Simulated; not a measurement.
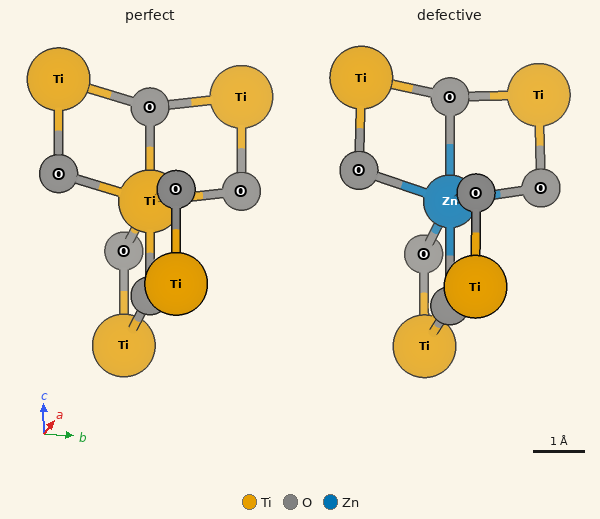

Left: perfect TiO₂. Right: the same region with one point defect, after relaxing the atoms in a supercell of 108 sites. The picture is a ball-and-stick view of the atoms within 3.3 Å of one point, seen from a free direction.

These are results of an electronic-structure code, DFT, HSE06, PAW, plane waves, not measurements. Set-up: plane-wave cutoff 420 eV; k-point mesh 1 × 1 × 1; mesh shifted by (0.25, 0.25, 0.25); no spin polarisation. Fermi-Dirac smearing of 0.01 eV. The axes drawn are those of the host's conventional cell.

Which defect is it?

A titanium atom is replaced by zinc.

The charge state of the cell is 0.

What does the relaxation do around it?

In the host the Ti atom has 6 O at 1.93 to 1.99 Å; the Zn atom ends with 6 O at 1.93 to 2.20 Å. Of the host's atoms, an oxygen atom moves furthest from its site, by 0.21 Å.

Cost: the HSE06 relaxation behind this (108 atoms in its input) took 5.8 min of wall time on one NVIDIA GB300 GPU, with 8 threads of Arm Neoverse V2. The machine was shared, so the time is rough. The program was a development build.
